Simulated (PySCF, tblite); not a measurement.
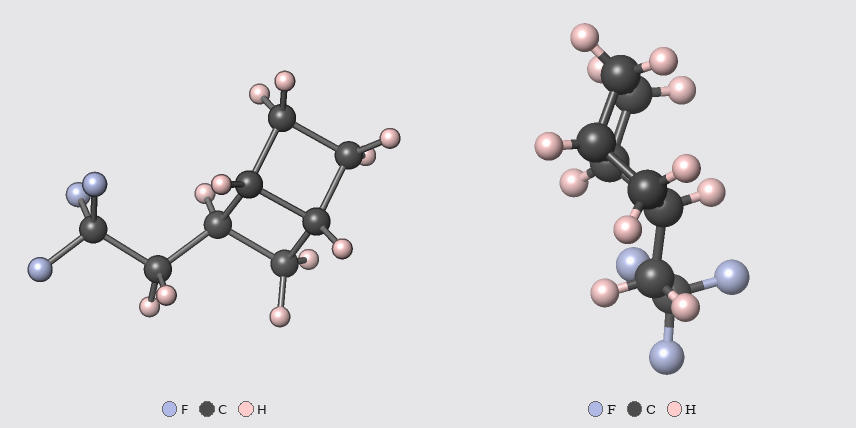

Both panels show the same species.

Computed geometry: GFN2-xTB optimisation. A GFN2-xTB frequency run at this geometry shows a minimum.

What does the picture show?

Formula C8H11F3. SMILES: `FC(F)(F)C[C@@H]1C[C@H]2CC[C@H]21`. Independent rings (smallest set): 2 of 4 members. Among its groups: C–F bond. The point group is C1. Coordination, clear cases only: 2 C tetrahedral.

The parts below concern this one geometry. Atoms keep their numbers from picture to picture.

Geometry

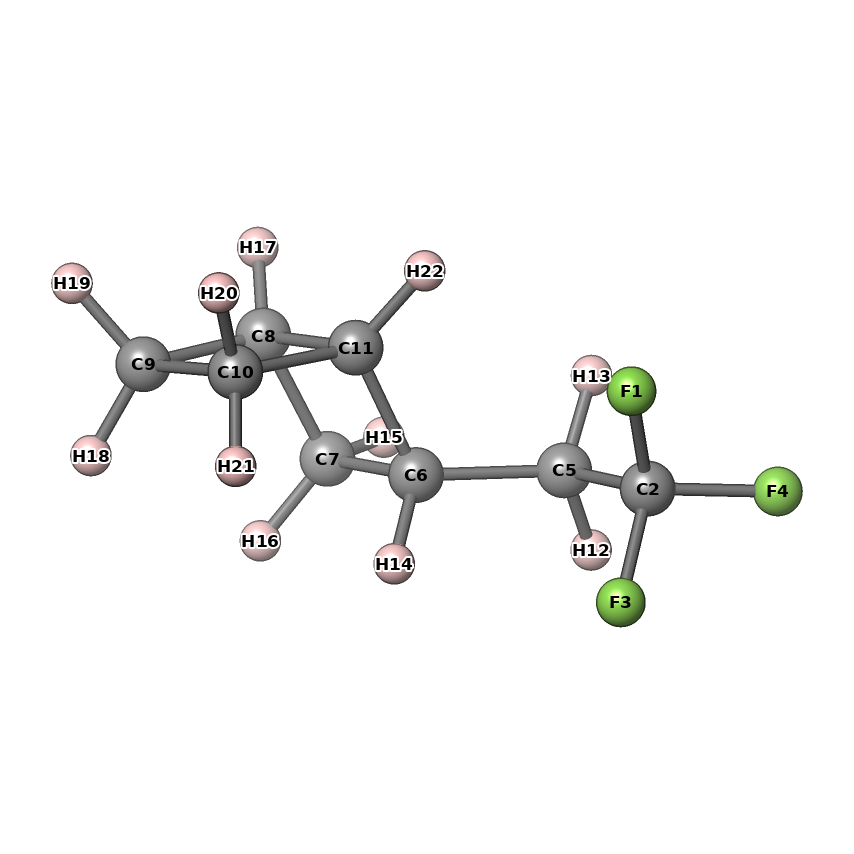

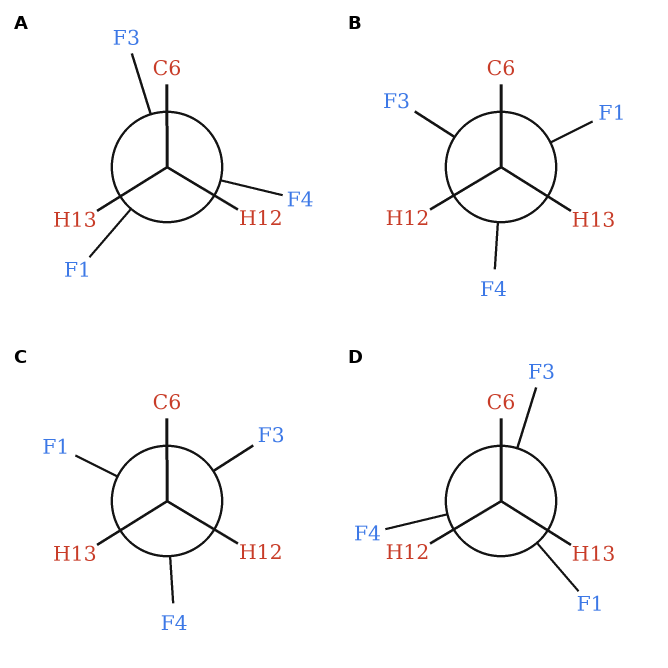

Depth is shown by fading: the farther an atom, the more it takes the colour of the background. Bonds that would overlap in a projection are set slightly apart. A GFN2-xTB frequency run at this geometry shows a minimum.

Which Newman projection shows the view along C5–C2, with C5 in front?

Answer. C. The torsion angle C6–C5–C2–F1 is −64°, synclinal (gauche).

Dipole moment

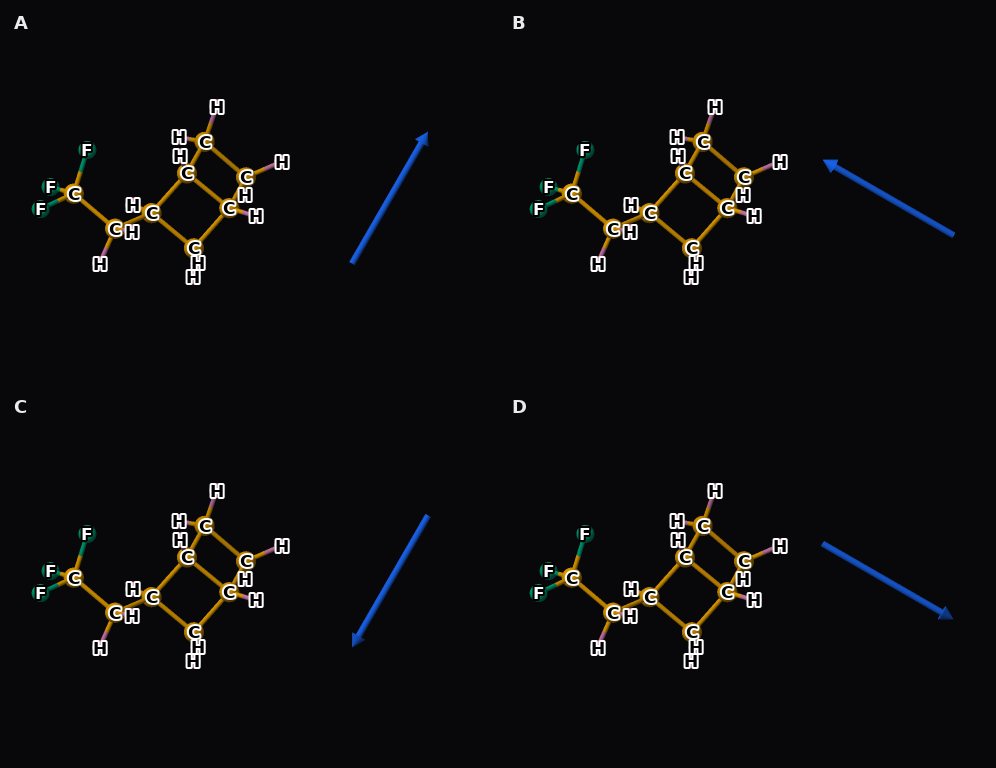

The same molecule four times, each with an arrow. A GFN2-xTB frequency run at this geometry shows a minimum. Properties computed with PBE0/pcSseg-1, gas phase (PySCF 2.14.0).

Which arrow points along the dipole moment, from the negative to the positive end?

Answer. D. The dipole moment is 2.46 D.

NMR shielding

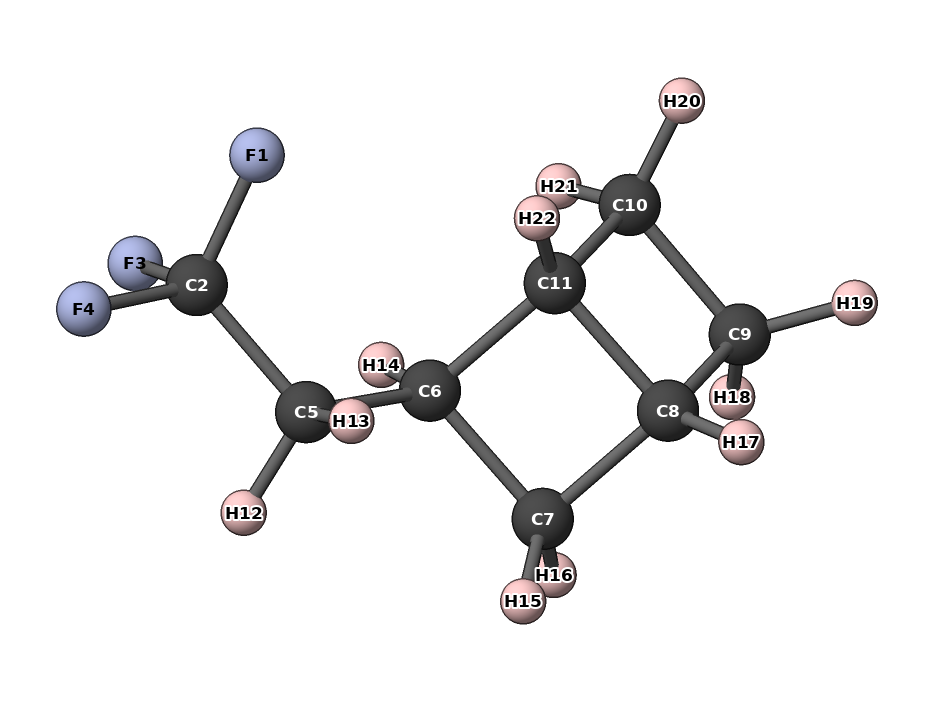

The questions are on isotropic NMR shieldings of the F atoms. A GFN2-xTB frequency run at this geometry shows a minimum. Level of theory: GIAO PBE0/pcSseg-1 NMR shielding, non-relativistic, gas phase (PySCF 2.14.0).

Give the isotropic NMR shieldings of the F atoms atom by atom.

| atom | σ (ppm) |
| --- | --- |
| F1 | 259.0 |
| F3 | 259.8 |
| F4 | 247.3 |

Charges

The questions are on Mulliken charges. A GFN2-xTB frequency run at this geometry shows a minimum. Properties computed with PBE0/pcSseg-1, gas phase (PySCF 2.14.0).

List the Mulliken charges.

```
atom  value (e)
  F1      −0.27
  C2       0.80
  F3      −0.27
  F4      −0.28
  C5      −0.21
  C6      −0.32
  C7      −0.03
  C8      −0.27
  C9      −0.14
 C10      −0.12
 C11      −0.20
 H12       0.15
 H13       0.14
 H14       0.12
 H15       0.11
 H16       0.12
 H17       0.10
 H18       0.11
 H19       0.12
 H20       0.12
 H21       0.11
 H22       0.10
```

Mulliken values depend strongly on the basis set and can even reverse the polarity of a bond.

Wall time with 22 atoms in the input: PBE0/pcSseg-1 NMR shielding in PySCF, 69 s, on one thread of Arm Neoverse V1. The hosts were shared with other jobs, which can slow a run.
